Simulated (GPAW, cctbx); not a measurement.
# Bonding in Cr3GaN as X-rays see it

Aim: compute the bonding part of the density of Cr3GaN, find which reflections carry it, and see how it biases an ordinary refinement.

The structure was built from the perovskite structure type, with a starting volume within about 10 % of a database entry's, and then relaxed; it need not be the stable form. All numbers below are calculated.

### 1. Relax the structure

The density hangs on the geometry, so cell and atoms are relaxed first, with the symmetry held. The cutoff is set higher than for the density because stress converges slowly with plane waves.

Settings: GPAW 26.7.0, PBE, 900 eV, 5×5×5 k-points, Fermi–Dirac width 0.1 eV, spin-polarised, BFGS to 0.03 eV/Å.

```text
cell
1.0
     3.835950334    0.000000000    0.000000000
     0.000000000    3.835950334    0.000000000
     0.000000000    0.000000000    3.835950334
Ga N Cr
1 1 3
Direct
0.000000000 0.000000000 0.000000000
0.500000000 0.500000000 0.500000000
0.000000000 0.500000000 0.500000000
0.500000000 0.000000000 0.500000000
0.500000000 0.500000000 0.000000000
```

```console
$ OMP_NUM_THREADS=1 mpirun -n 4 gpaw python run.py > gpaw.log
```

```text
BFGS:    0      -40.831777        0.026321
cell  3.8360 3.8360 3.8360  90.00 90.00 90.00
volume 56.444 A^3, largest force 0.000 eV/A, largest stress 0.37 GPa
```

The starting cell already met the threshold. After 0 steps the volume has changed by 0.0 % and the energy by 0.000 eV; the largest stress left is 0.37 GPa. It took 27 s on 4 cores of Arm Neoverse V1 (shared host), peak memory 0.88 GiB.

Relaxed structure: Pm-3m (no. 221), a = 3.8360 Å, b = 3.8360 Å, c = 3.8360 Å, α = 90.00°, β = 90.00°, γ = 90.00°.

```
atom  mult.    x    y    z
 Ga1      1    0    0    0
 Cr1      3    0  1/2  1/2
  N1      1  1/2  1/2  1/2
```

### 2. The all-electron density

X-rays see the whole electron density, so the PAW density is rebuilt with its core regions. Subtracting spherical free atoms from the same code cancels the cores and leaves the deformation density Δρ, the part due to bonding.

Settings: PBE, 550 eV, 6×6×6 k-points, Fermi–Dirac width 0.1 eV, spin-polarised; primitive cell of 5 atoms.

```console
$ OMP_NUM_THREADS=1 mpirun -n 4 gpaw python run.py > gpaw.log
```

```text
|iter:   1|       0s |  -40.945505 | +0.13 |       |  +8.9790|
|iter:   2|       1s |  -40.537201 | -1.41 | -0.69 |  +8.8317|
|iter:   3|       2s |  -39.835942 | -0.67 | -0.73 |  +7.1766|
...
|iter:  17|      16s |  -40.296267c| -6.09 | -3.63 |  +0.0015|
|iter:  18|      17s |  -40.296272c| -6.75 | -4.42c|  -0.0005|
|iter:  19|      18s |  -40.296270c| -7.43c| -4.68c|  +0.0000|
```

```text
grid (42, 42, 42)  electrons 110.000  moved by bonding 1.297 e
deformation density beyond 0.5 A of the nuclei: max 0.168, min -0.450 e/A^3
atom        x       y       z   Voronoi charge  moment
Ga1    0.0000  0.0000  0.0000     -0.033      -0.00
Cr2    0.0000  0.5000  0.5000      0.191       0.00
Cr3    0.5000  0.0000  0.5000      0.191       0.00
Cr4    0.5000  0.5000  0.0000      0.191       0.00
N 5    0.5000  0.5000  0.5000     -0.541      -0.00
mean inner potential of superposed free atoms 25.793 V
total magnetic moment 0.000 muB
```

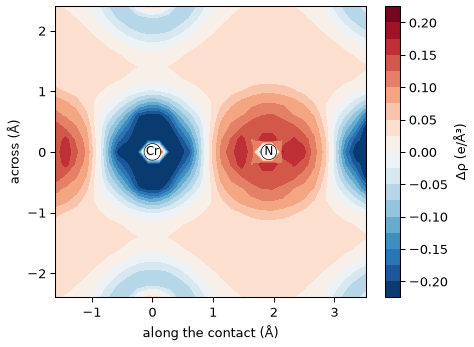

Deformation density in a plane through the shortest contact of the Cr atom at the origin; red gains electrons, blue loses them.

N gains most (-0.54 e) and Cr loses most (+0.19 e), as electronegativity suggests. Such charges fall far short of formal ones, since overlapping free atoms already put density on their neighbours. Along the shortest contact from the Cr atom at the map's origin, Cr–N at 1.92 Å, Δρ is +0.04 e/Å³ at the midpoint; the highest value on the line, +0.17, lies at the edge of the range, 0.5 Å from N, and is an atomic rather than a bond feature: little sits at the middle, as in a polar contact, whose build-up shifts to the more electronegative atom. At the midpoints of other shortest contacts it is +0.02 (Ga–Cr, 2.71 Å), +0.03 (Cr–Cr, 2.71 Å) and +0.04 (Ga–N, 3.32 Å) e/Å³. Point values carry grid noise of about 0.01 e/Å³. The moments given at the start die out. The run needed 19 iterations, 25 s.

### 3. Structure factors

The Fourier components of Δρ, added to those of the free atoms, give the static X-ray structure factors; the Mott–Bethe relation turns them into the Fourier components V of the potential that fast electrons feel.

```text
static structure factors of the conventional cell: F in electrons, V (Mott-Bethe) in volts
   h  k  l      d  |F| table  |F| free   |F| DFT   change   |V| free  |V| DFT  change %
   0  1  0  3.8360     1.093     1.229     1.116   -0.113     1.469    1.334     -9.2
   0  1  1  2.7125    11.494    11.581    11.935    0.355     1.445    1.234    -14.7
   1  1  1  2.2147    71.994    71.639    70.612   -1.026     9.703   10.112      4.2
   0  2  0  1.9180    75.131    74.818    74.272   -0.546    10.510   10.673      1.6
   0  2  1  1.7155     3.246     3.179     3.257    0.078     0.760    0.778      2.4
   1  2  1  1.5660     9.495     9.411     9.588    0.177     0.914    0.879     -3.9
   0  2  2  1.3562    60.887    60.831    60.673   -0.158     7.344    7.367      0.3
   1  2  2  1.2787     3.644     3.548     3.607    0.059     0.471    0.479      1.7
   0  3  0  1.2787     3.644     3.548     3.543   -0.005     0.471    0.470     -0.1
   0  3  1  1.2130     8.275     8.198     8.220    0.022     0.693    0.691     -0.4
   1  3  1  1.1566    49.564    49.576    49.594    0.018     5.043    5.041     -0.0
   2  2  2  1.1074    52.136    52.187    52.095   -0.092     5.757    5.766      0.2
   0  3  2  1.0639     3.449     3.359     3.467    0.108     0.309    0.319      3.2
   1  3  2  1.0252     7.320     7.257     7.319    0.062     0.576    0.570     -0.9
```

The largest X-ray change is -1.03 e on 111, 1.4 % of |F|. For electrons V goes as (Z − F)/g², so a change of F counts against Z − F, which is small at low angle and wherever the atoms' terms cancel: |V| of 011 moves by -14.7 % (1.45 to 1.23 V) against +3.1 % in |F|. The last three rows change by 0.11 e or less, against 1.03 e at the top: the effect is concentrated at low angle. The tabulated Hartree–Fock atoms differ from the free DFT atoms by up to 0.36 e, so the choice of reference atom matters too.

### 4. Which functional?

The same geometry is run with other functionals, to see whether the bonding signal is larger than the spread between approximations. Free atoms are LDA for LDA and PBE otherwise; meta-GGAs and hybrids keep PBE cores. Any other changed setting is in the row's label.

| run | ΔF 111 (e) | ΔF 020 (e) | ΔF 011 (e) | q(N) (e) | moved (e) | time |
| --- | --- | --- | --- | --- | --- | --- |
| PBE | -1.026 | -0.546 | +0.355 | -0.541 | 1.297 | 25 s |
| LDA | -1.006 | -0.547 | +0.358 | -0.538 | 1.276 | 30 s |
| r2SCAN | -0.962 | -0.431 | +0.357 | -0.572 | 1.218 | 53 s |
| PBE 1×1×1 (unsound) | -1.009 | -0.514 | +0.345 | -0.753 | 1.454 | 8.2 s |

At the base's settings ΔF(111) spans -1.026 to -0.962 e, a spread of 6 % of the PBE value; over the three listed reflections the spread is at most 21 %, so sign and size hold across the functionals. The magnetic state differs between the runs (cell moments PBE 0.00, LDA 0.00, r2SCAN 6.31 μB), and that enters the spread. The run marked unsound (k-mesh far too coarse) misses ΔF(111) by 0.017 e. Times are from shared hosts.

### 5. What a spherical-atom refinement makes of it

Routine crystallography fits spherical atoms. To see the bias, intensities are simulated from tabulated atoms plus the DFT change ΔF, so that bonding alone can misfit (3742 reflections of the full sphere, merged to the counts below, to 0.4 Å, 1.5 % proportional noise plus counting noise, assumed isotropic U as listed, Δρ smeared by the mean U) and refined with cctbx over different ranges.

```csv
range,data,R1,GooF,U Ga1 (true 0.0031),U Cr1 (true 0.0034),U N1 (true 0.0048),largest shift (Å),"Δρ max, min (e/Å³)"
all data,128,0.0055,1.54,0.0031,0.0034,0.0049,0.0000,"0.30, -0.52"
"low resolution, d > 0.84",21,0.0059,2.28,0.0031,0.0036,0.0056,0.0000,"0.17, -0.21"
"high order, d < 0.75",100,0.0048,1.31,0.0031,0.0034,0.0049,0.0000,"0.20, -0.32"
"occupancies free, d > 0.7",33,0.0048,1.67,0.0031,0.0033,0.0058,0.0000,"0.12, -0.16"
```

With all data GooF is 1.54, so the misfit of spherical atoms stands above the noise; the top residual peak lies 0.55 Å from N and 1.66 Å from Cr. No U is off by more than 3 s.u. at low resolution. Symmetry fixes every coordinate, so the shifts are zero by construction. With Ga1 held at 1 and the scale free, the other occupancies refine to Cr1 0.993(0.002) and N1 1.026(0.010), on sites that are all full: they absorb part of the misfit, and only ratios to the fixed site mean anything.

### 6. Answer

Bonding moves 1.30 e in the primitive cell of Cr3GaN and changes the structure factors of the conventional cell in the table above by at most 1.03 e (111, 1.4 %), and among reflections above 2 % of the strongest by up to 3.2 % (032). The shortest bond, Cr–N, has Δρ = +0.04 e/Å³ at its midpoint, low for a shared bond; with the charge transfer this is a polar contact. At the base's settings ΔF(111) spans -1.026 to -0.962 e, a spread of 6 % of the PBE value; over the three listed reflections the spread is at most 21 %, so sign and size hold across the functionals. With all data GooF is 1.54, so the misfit of spherical atoms stands above the noise. Limits: static density, frozen cores, no spin–orbit coupling; no Hubbard U on Cr.

[Outputs are excerpts: Python notices, other lines and further rows are left out; steps that failed or that the build refused (PBEsol, TPSS) are not shown.]

[Logs are printed without paths, hosts, clocks, repeated set-up lines and the standing remarks that a program may print on its own settings, such as how far it seeks lower states.]
